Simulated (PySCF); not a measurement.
C₅H₁₁OP

The calculation's input:

```
{"job": {"kind": "uv", "xc": "B3LYP", "basis": "def2-SVPD", "nstates": 8, "ntriplets": 3}, "charge": 0, "multiplicity": 1}
C      2.701359    -1.732959     1.120192
C      2.187349    -0.540180     0.873239
P      0.701051    -0.423767    -0.151344
O      0.217110    -1.697623    -0.684388
C     -0.515324     0.487420     0.880507
C     -1.883782     0.459311     0.213089
C     -1.861334     1.186449    -1.122558
H      3.579115    -1.884308     1.728178
H      2.232275    -2.609943     0.700916
H      2.611928     0.373987     1.262325
H      1.095057     0.495512    -1.126357
H     -0.549016    -0.031195     1.844808
H     -0.172192     1.509474     1.047929
H     -2.625549     0.911172     0.876754
H     -2.164833    -0.583289     0.046987
H     -1.532698     2.217205    -0.998693
H     -2.850878     1.191078    -1.573536
H     -1.178399     0.677974    -1.803024
```

Command:

```sh
OMP_NUM_THREADS=1 python probes_run.py task.json out
```

Geometry: GFN2-xTB.

These are results of B3LYP/def2-SVPD, SCF density, gas phase (PySCF), not measurements.

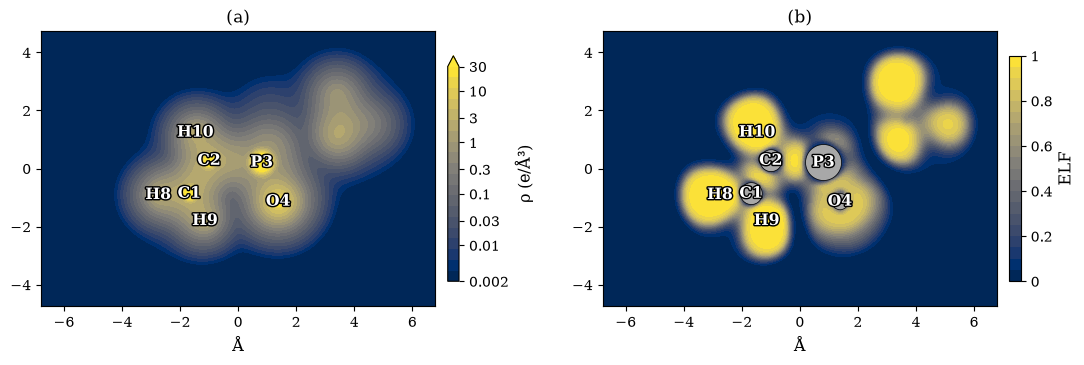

Figure 1. (a) electron density; (b) electron localisation function on the plane of atoms C1, C2 and P3. Grey discs cover the atomic cores in the ELF map.

What do the fields say about this system?

Answer.
- Atoms in the plane: C, P, O and H.
- C–C (1.32 Å): the density is about 2.3 e/Å³ at the midpoint; the ELF peaks at about 0.95 between the atoms; a multiple bond.
- P–O (1.46 Å): ρ is about 1.9 e/Å³ halfway; the ELF peaks at about 0.80 between the atoms, as expected for a polar covalent bond.
- C–P (1.81 Å): ρ at the midpoint is about 1.2 e/Å³; the ELF peaks at about 0.95 between the atoms; a shared electron pair.
- C–H (1.08 Å): ρ is about 2 e/Å³ halfway; the ELF climbs to about 1 towards the hydrogen, as it does in any bond to H; a covalent bond by its length.
- The ELF also peaks beside O4, away from the bonds: lone-pair regions.

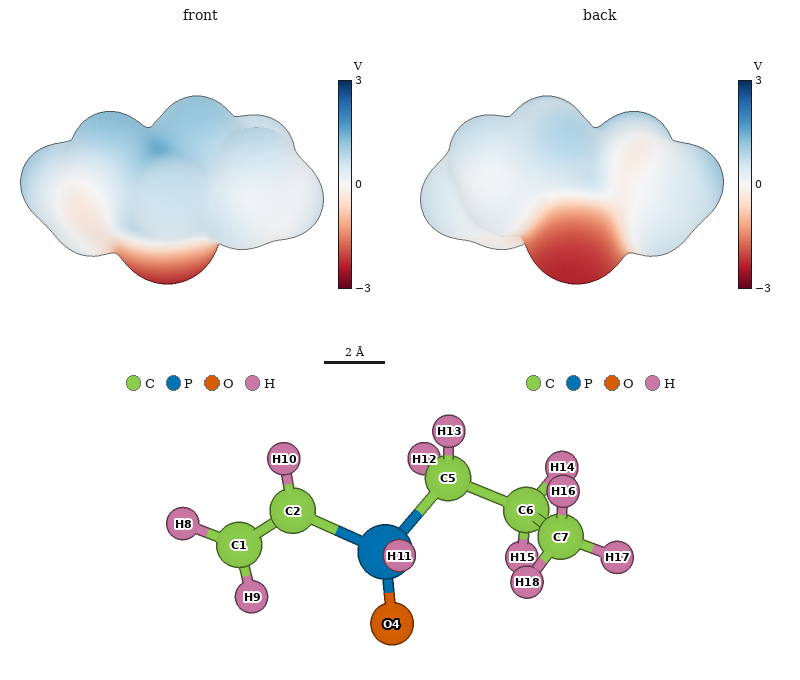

Figure 2. The molecular electrostatic potential painted on the density surface at 0.002 e/bohr³, seen from the front and from behind; red is negative and blue positive. The bare structure is drawn below in the same view.

Where is the surface potential most negative and most positive?

Answer. The most negative region (about −2.3 V) lies over O4, the most positive (about +1.4 V) over C2 and P3. O4 is a likely acceptor of a hydrogen bond.

What dipole moment does the calculation give?

Answer. Its dipole moment is 3.73 D.

The TDDFT B3LYP/def2-SVPD run behind this (18 atoms in its input) took 57 s of wall time on one thread of Arm Neoverse V2, with a peak memory of 0.95 GiB. The host was shared with other jobs.
